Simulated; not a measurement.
## Single-point calculation of EuS

The run: single-point calculation of EuS (4 atoms in the cell). Method and program: DFT PBE+U, scalar-relativistic, plane waves, PAW, Ueff = 6 eV on Eu f, spin-polarised.

It belongs to a series of runs on one base structure; here: coarse mesh, to find the state of the open shells. Figures and captions count atoms from 1; the log counts them from 0 in places.

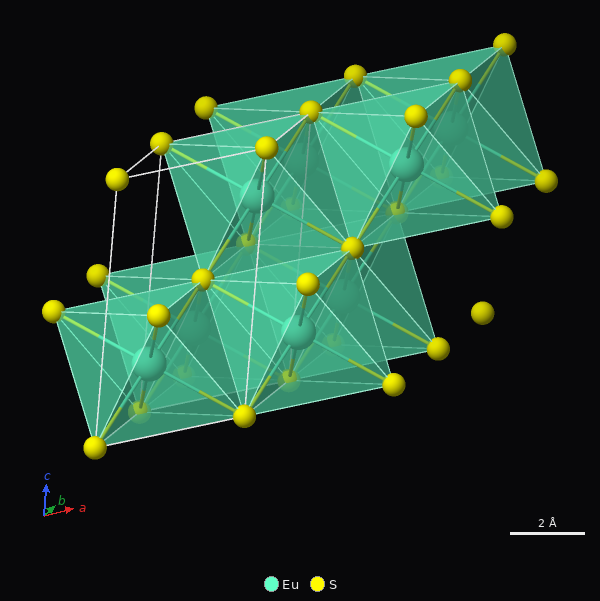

Figure 1. The input geometry (polyhedral view of the reduced cell, repeated 2 × 2 × 1, seen slightly off an axis; polyhedra are completed across the faces of the cell).

## The input
```yaml
crystal:
  lattice:
    - [0.0, 2.978501867, 2.978501867]
    - [2.978501867, 0.0, 2.978501867]
    - [5.957003734, 5.957003734, 0.0]
  atoms:
    - { symbol: Eu, position: [0.5, 0.5, 0.25], spin: 7.0 }
    - { symbol: S, position: [0.0, 0.0, 0.0] }
    - { symbol: Eu, position: [0.5, 0.5, 0.75], spin: -7.0 }
    - { symbol: S, position: [0.0, 0.0, 0.5] }
basis:
  ecutwfc: 420
  ecutrho_ratio: 4
kpoints:
  mp_grid: { grid: [4, 4, 4] }
hamiltonian:
  xc: pbe
  hubbard: { sites: [{ species: Eu, l: f, u_eff: 6.0 }] }
scf:
  occupations: { method: gaussian, width: 0.05 }
output:
  forces: true
  stress: true
  eigenvalues: true
  populations: true
  hubbard: { sites: [{ species: Eu, l: f }] }
  write_density: true
  write_potential: true
  elf: true
  volumetric_format: npy
magnetization:
  spin_polarized: true
```

Hardware: 8 threads of Intel Xeon (Sapphire Rapids), 64 GiB of memory available, shared host.

Run as:
```bash
dft run input.yaml --threads 8 --pin off --max-ram 16384MiB --backend cpu --events-out ev --progress --plain --runs-dir out
```

## Log
```
Eu: projections on atomic orbitals take those of the free atom [Kr 4d10] 4f7 5s2 5p6 5d0 6s2, of charge +0.00 (hamiltonian.pseudopotentials.projection_atoms); the dataset's partial waves leave at most 1.0e-3 of an orbital's norm unspanned inside its sphere
S: projections on atomic orbitals take those of the free atom [Ne] 3s2 3p4, of charge +0.00 (hamiltonian.pseudopotentials.projection_atoms); the dataset's partial waves leave at most 1.6e-7 of an orbital's norm unspanned inside its sphere
Engine: dft, x86_64-unknown-linux-gnu
Pseudopotentials: kind: paw
Pseudopotential: Eu, paw, valence charge 17, recommended cutoff 420 eV (normal), Eu.paw
Pseudopotential: S, paw, valence charge 6, recommended cutoff 420 eV (normal), S.paw
Functional definition: PBE
  parameter kappa = 0.804
  parameter beta = 0.06672455060314922
  exchange = pbe_x(kappa = kappa, mu = beta*pi^2/3)
  correlation = pbe_c(beta = beta)
Crystal: 4 atoms, lattice volume = 105.695 Å³
Basis set: ecut = 420 eV, 2093 PW (Γ), exchange–correlation on 60×60×120 points (8 copies of the dense FFT grid, shifted against one another)
Bands: 39, of which v1, the nominal top of the filled ones, is band 23 counted from 1 (22 counted from 0)
Symmetry: 12 space group operations
Space group: R-3m (ITA 166), of the structure as read, at distance tolerance 4.7e-5 Å
Magnetic group: BNS 166.102 (UNI 1332), of the structure as read, at distance tolerance 4.7e-5 Å
k-points: 13 of 64
Non-local potential: Eu, projectors of the file, l = 0: 3, l = 1: 2, l = 2: 2, l = 3: 3
Non-local potential: S, projectors of the file, l = 0: 2, l = 1: 2, l = 2: 2
PAW form: soft (Blöchl's): semilocal exchange-correlation on the pseudo side does not see the compensation charge
PAW one-centre angular grid: Eu, 590 points (default); XC on 64 Gauss nodes
PAW one-centre angular grid: S, 110 points (default); XC on 64 Gauss nodes
Initial density: superposition of atomic densities (chi_scale 0.1, normalization cell)
Starting magnetic order: antiferromagnet; a translation exchanges its spin sublattices: spin-degenerate at every k-point
Initial wavefunctions: pseudopotential atomic-orbital guess
Functional: x = pbe(κ = 0.804, μ = 0.2195149727645171), c = pbe(β = 0.06672455060314922)
SCF iter   1: F=—  HF=-19341.749834 eV  |F-HF|=—  |Δ(HF+E_count)|=         —  Δρ=4.54e-2 (↑4.54e-2 ↓4.54e-2)  dr2=4.02e0  dr2_m=1.02e0  M=-0.000 μB ∫|m|=13.851 μB  β_m=0.30  ethr=3.10e-3  ⟨swp⟩=5.9  Hψ=3938  notcnv=0  defer=10
preconditioner: auto → Resta (q_TF=auto, 2.375 Å⁻¹)  ε∞=3.8  [insulator: Δε(μ)=0.426 eV  Ē_g=14.031 eV  σ=0.050 eV  W_gap=0.95  n_scr=28 (ndim 8)  ℏωp=23.4 eV  f_vac=0.000  D(μ)=0.25/eV (n_scr^D=0)  ε∞_Penn≈3.8]
spin=Collinear: Resta preconditioning applied to the charge; magnetization (m = ρ↑ − ρ↓) channel mixes plain (no charge-response kernel on spin).
SCF iter   2: F=—  HF=-19342.722245 eV  |F-HF|=—  |Δ(HF+E_count)|=   9.72e-1  Δρ=2.85e-2 (↑2.85e-2 ↓2.85e-2)  dr2=1.53e0  dr2_m=4.41e-1  M=0.000 μB ∫|m|=13.938 μB  β_m=0.48  ethr=3.10e-3  ⟨swp⟩=4.7  Hψ=2393  notcnv=0  defer=2
SCF iter   3: F=—  HF=-19344.700070 eV  |F-HF|=—  |Δ(HF+E_count)|=    1.98e0  Δρ=1.15e-2 (↑1.15e-2 ↓1.15e-2)  dr2=3.16e-1  dr2_m=5.81e-2  M=0.000 μB ∫|m|=14.131 μB  β_m=0.62  ethr=3.10e-3  ⟨swp⟩=4.5  Hψ=2412  notcnv=0
SCF iter   4: F=—  HF=-19345.186359 eV  |F-HF|=—  |Δ(HF+E_count)|=   4.86e-1  Δρ=2.63e-3 (↑2.61e-3 ↓2.63e-3)  dr2=1.94e-2  dr2_m=1.69e-3  M=0.000 μB ∫|m|=14.186 μB  β_m=0.65  ethr=6.86e-4  ⟨swp⟩=5.7  Hψ=2561  notcnv=0
SCF iter   5: F=—  HF=-19345.189434 eV  |F-HF|=—  |Δ(HF+E_count)|=   3.08e-3  Δρ=1.08e-3 (↑1.08e-3 ↓1.07e-3)  dr2=4.33e-3  dr2_m=2.33e-4  M=-0.000 μB ∫|m|=14.177 μB  β_m=0.82  ethr=4.21e-5  ⟨swp⟩=4.1  Hψ=1910  notcnv=0
SCF iter   6: F=—  HF=-19345.196687 eV  |F-HF|=—  |Δ(HF+E_count)|=   7.25e-3  Δρ=5.40e-4 (↑4.49e-4 ↓5.40e-4)  dr2=9.28e-4  dr2_m=6.39e-5  M=-0.000 μB ∫|m|=14.169 μB  β_m=0.90  ethr=9.40e-6  ⟨swp⟩=2.0  Hψ=1762  notcnv=0
SCF iter   7: F=—  HF=-19345.196943 eV  |F-HF|=—  |Δ(HF+E_count)|=   2.56e-4  Δρ=1.58e-4 (↑6.00e-5 ↓1.58e-4)  dr2=3.40e-5  dr2_m=4.75e-6  M=-0.000 μB ∫|m|=14.171 μB  β_m=0.81  ethr=2.02e-6  ⟨swp⟩=2.9  Hψ=2017  notcnv=0
Initial density: handed on by an earlier stage of this run
iter 1 solved again at ethr=8.42e-8 eV; its pass at ethr=2.17e-6 eV (dr2=3.87e-5 eV) is discarded
SCF iter   1: F=—  HF=-19345.196949 eV  |F-HF|=—  |Δ(HF+E_count)|=         —  Δρ=1.27e-4 (↑8.08e-5 ↓1.27e-4)  dr2=2.76e-5  dr2_m=3.61e-6  M=-0.000 μB ∫|m|=14.170 μB  ethr=8.42e-8  ⟨swp⟩=4.5  Hψ=7945  notcnv=0
iteration 1: the SCF starts in the orbital order of the open f shells that the search before it chose, by its bands or by converging an SCF in each of two, with that order's moments; no other order was found more than 0.2 meV higher (one found slightly lower counts as degenerate)
preconditioner: auto → Resta (q_TF=auto, 2.375 Å⁻¹)  ε∞=4.0  [insulator: Δε(μ)=1.298 eV  Ē_g=13.424 eV  σ=0.050 eV  W_gap=1.00  n_scr=28 (ndim 8)  ℏωp=23.4 eV  f_vac=0.000  D(μ)=0.00/eV (n_scr^D=0)  ε∞_Penn≈4.0]
spin=Collinear: Resta preconditioning applied to the charge; magnetization (m = ρ↑ − ρ↓) channel mixes plain (no charge-response kernel on spin).
SCF iter   2: F=—  HF=-19345.197006 eV  |F-HF|=—  |Δ(HF+E_count)|=   5.67e-5  Δρ=2.16e-4 (↑1.97e-4 ↓2.16e-4)  dr2=1.19e-4  dr2_m=1.52e-5  M=0.000 μB ∫|m|=14.170 μB  β_m=0.30  ethr=6.00e-8  ⟨swp⟩=2.7  Hψ=2069  notcnv=0
SCF iter   3: F=—  HF=-19345.196959 eV  |F-HF|=—  |Δ(HF+E_count)|=   4.64e-5  Δρ=4.68e-5 (↑4.47e-5 ↓4.68e-5)  dr2=9.85e-6  dr2_m=4.04e-7  M=0.000 μB ∫|m|=14.170 μB  β_m=0.34  ethr=6.00e-8  ⟨swp⟩=2.0  Hψ=1950  notcnv=0
SCF iter   4: F=—  HF=-19345.196957 eV  |F-HF|=—  |Δ(HF+E_count)|=   2.65e-6  Δρ=1.01e-5 (↑1.01e-5 ↓9.95e-6)  dr2=7.00e-7  dr2_m=2.63e-8  M=0.000 μB ∫|m|=14.170 μB  β_m=0.57  ethr=2.14e-8  ⟨swp⟩=2.3  Hψ=1341  notcnv=0
SCF iter   5: F=-19345.196957 eV  HF=-19345.196957 eV  |F-HF|=3.22e-8  |Δ(HF+E_count)|=   1.64e-7  Δρ=4.72e-6 (↑3.49e-6 ↓4.72e-6)  dr2=3.03e-8  dr2_m=7.56e-9  M=0.000 μB ∫|m|=14.170 μB  ethr=2.17e-10  ⟨swp⟩=11.3  Hψ=7368  notcnv=0
SCF 1 converged in 5 iterations: F = -19345.196957 eV  dr2 = 3.03e-8
  greatest PAW one-centre occupation: 1.000 electrons in one spin orbital (limit 2), on the Eu atom at site 0 (counted from 0), in its partial waves of l = 0
SCF converged after 12 iterations (7 of them in the search for the orbital order of the open f shells)
Magnetization: 0.0000 μB (23.0000 up, 23.0000 down)
Absolute magnetization: 14.1706 μB (∫|ρ↑−ρ↓|, with the PAW one-centre terms)
Spin contamination: 7.0173 ħ² per cell (⟨S²⟩ above its minimum at these occupations)
Per-site moments (μB) at R_I (Å): [(6.865905635972741, 1.2286320201374998), (1.8899812708211514e-6, 1.2286320201374998), (-6.865895483673213, 1.2286320201374998), (1.8899812705587624e-6, 1.2286320201374998)]
Free energy (F): -19345.196957 eV
Harris-Foulkes:  -19345.196957 eV  (|F-HF|=3.22e-8)
Internal energy: -19345.196957 eV  (E = F + TS)
E sigma→0 (E₀):  -19345.196957 eV
Fermi energy:    9.276486 eV
--- Per-component energies (eV) ---
  E_band       = -36.440791
  E_kinetic    = 917.080081
  E_local      = -4330.521614  (includes V_loc(G=0)·N_el)
  E_nonlocal   = 1017.413414
  E_hartree    = 1724.283843
  E_xc         = -549.903439
  E_vxc        = -582.272742  (∫ρ·V_xc dr)
  E_hubbard    = 0.237924  (on-site DFT+U / exact-exchange correction)
  E_vhub       = -41.447404  (the Hubbard potential's part of the band-sum identity)
  E_paw        = -13984.500397  (= ΣΔE_a)
  E_vpaw       = -465.256824  (= ΣTr[D̂ρ^β])
  E_aug_tail   = 0.000003  (compensation charges beyond the density's cutoff)
  E_ewald      = -4139.286771
  E_smearing   = -0.000000  (= −TS)
  E_closure    = 0.000000  (closes the sum)
  Σ components = -19345.196957   (vs F -19345.196957, Δ=0.00e0)
--- Forces (eV/Å), atoms counted from 1 ---
  atom   1  Eu     0.00000000    -0.00000000    -0.00000000
  atom   2  S     -0.00001127    -0.00001127     0.00001127
  atom   3  Eu     0.00000000    -0.00000000     0.00000000
  atom   4  S      0.00001127     0.00001127    -0.00001127
  max |Σ_I F_I| component: 0.00e0 eV/Å
--- Stress (GPa, compression-positive) ---
        0.926068       0.004960      -0.004960
        0.004960       0.926068      -0.004960
       -0.004960      -0.004960       0.926068
  P = ⅓ Tr σ = 0.9261 GPa (9.261 kbar)
--- Band table (eV; the first three rows and the last of 26) ---
  k-point 0 ↑: bands = ["-30.5803", "-27.4506", "-9.5890", "-9.4011", "-9.4011", "-7.3112", "-7.0543", "-7.0543", "-3.1055", "-2.1722", "5.1174", "6.5679", "6.5679", "7.1750", "7.1750", "7.1787", "7.8266", "7.8986", "7.8986", "7.9737", "8.6143", "8.6332", "8.6332", "11.5349", "11.8732", "11.8732", "11.8737", "12.8071", "12.8071", "13.5360", "14.1734", "14.7786", "14.7786", "17.0244", "17.0244", "17.4285", "17.6838", "17.6838", "18.5251"]
  k-point 1 ↑: bands = ["-30.5802", "-27.4506", "-9.5825", "-9.4012", "-9.4012", "-7.3322", "-7.0543", "-7.0543", "-2.9702", "-2.3079", "5.3896", "6.6572", "6.6572", "6.8751", "7.1326", "7.1326", "7.8201", "7.8964", "7.8964", "7.9737", "8.3488", "8.4617", "8.4617", "11.8156", "12.1235", "12.1235", "12.3206", "12.8795", "13.3108", "13.3108", "14.0812", "14.0812", "14.5831", "16.2133", "16.2133", "17.7867", "18.1666", "18.1666", "18.3704"]
  k-point 2 ↑: bands = ["-30.5802", "-27.4506", "-9.5759", "-9.4012", "-9.4012", "-7.3530", "-7.0543", "-7.0543", "-2.6952", "-2.5832", "6.0533", "6.1399", "6.7905", "6.7905", "7.0488", "7.0488", "7.8118", "7.8940", "7.8940", "7.9737", "8.1957", "8.3017", "8.3017", "11.8775", "12.4102", "12.5596", "12.5596", "13.3347", "13.3347", "13.6261", "13.8970", "14.2629", "14.2629", "15.0012", "15.0012", "18.0846", "18.4731", "18.4731", "18.5257"]
  k-point 12 ↓: bands = ["-30.5710", "-27.4379", "-9.6022", "-9.5084", "-9.4918", "-7.3652", "-7.2217", "-7.1734", "-2.5217", "-2.3874", "5.6120", "6.2813", "6.6128", "6.6884", "6.6907", "6.8447", "7.8612", "7.9010", "7.9195", "7.9693", "7.9739", "7.9971", "8.0276", "12.4262", "12.4835", "13.0244", "13.5788", "13.6910", "14.2274", "14.4393", "14.8671", "15.5482", "16.2389", "17.5950", "18.0886", "18.2521", "18.2613", "18.4145", "18.5315"]
Occupation matrices written to [file]
--- Löwdin populations: 4 sites ---
  site symbol       q [e]    m [muB]
     0     Eu     16.6710     7.0544
     1      S      6.2989     0.0000
     2     Eu     16.6710    -7.0545
     3      S      6.2989     0.0000
  spilling = 0.001312 (of n_electrons = 46.000000)
--- Occupation matrices: 2 shells (run DFT+U table (all-electron-ortho-atomic); ε = 1.20e-3) ---
  Eu0 f_4F: site group Oh (m-3m); on the run's cell D3d (-3m)
  Eu0 f_4F up     Tr n = 6.9737  λ = 0.995 0.995 0.995 0.997 0.997 0.997 0.997  [3× z3 0.33 (T1u 1.00) T1u(1.00)/Eu(0.67) | 4× xyz 0.25 (T2u 0.75) T2u(0.75)/Eu(0.50)]
  Eu0 f_4F dn     Tr n = 0.0135  λ = 0.000 0.001 0.001 0.001 0.003 0.003 0.003  [4× xyz 0.25 (T2u 0.75) T2u(0.75)/Eu(0.50) | 3× z3 0.33 (T1u 1.00) T1u(1.00)/Eu(0.67)]
  Eu2 f_4F: site group Oh (m-3m); on the run's cell D3d (-3m)
  Eu2 f_4F up     Tr n = 0.0135  λ = 0.000 0.001 0.001 0.001 0.003 0.003 0.003  [4× xyz 0.25 (T2u 0.75) T2u(0.75)/Eu(0.50) | 3× z3 0.33 (T1u 1.00) T1u(1.00)/Eu(0.67)]
  Eu2 f_4F dn     Tr n = 6.9737  λ = 0.995 0.995 0.995 0.997 0.997 0.997 0.997  [3× z3 0.33 (T1u 1.00) T1u(1.00)/Eu(0.67) | 4× xyz 0.25 (T2u 0.75) T2u(0.75)/Eu(0.50)]
  Tr n, λ and their labels are of the run-group-symmetrised matrices; stabiliser: 24 of 48 elements of G0×{1,Θ} (closed), max defect 1.7e-6 at τ = 2.6e-4
```

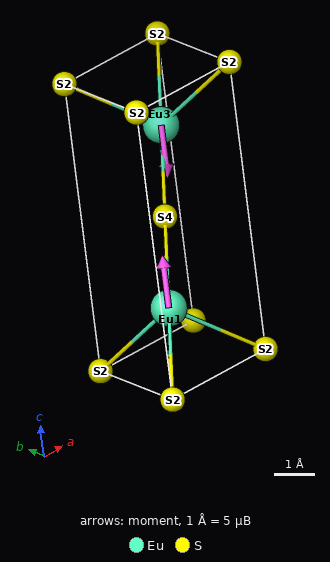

Figure 2. Magnetic moments of the sites as pink arrows (ball-and-stick view of the reduced cell, seen slightly off an axis; atoms are numbered from 1 in the order of the input); small moments hardly show. The run is collinear, so the axis drawn is arbitrary. Site moments: Eu1 (6.87 μB); Eu3 (−6.87 μB). They are counted near the atoms and needn't add up to the moment of the cell.

## Summary

```tsv
quantity	value
outcome	converged
space group (tolerance 0.01 Å)	Fm-3m (225)
electrons treated	46
free energy	−19345.1970 eV
Fermi energy	9.276 eV
gap on the k-point mesh	1.29 eV
net moment of the cell	0.00 μB
integrated absolute moment	14.17 μB
pressure	0.93 GPa
largest force (length of the vector)	under 0.001 eV/Å
wall time	5.1 s (CPU time 22 s)
peak memory	0.65 GiB
```

## Notes

The program warns: the state was not tested for a lower one. DFT+U on an f shell has many self-consistent states, and spin–orbit coupling is left out here.
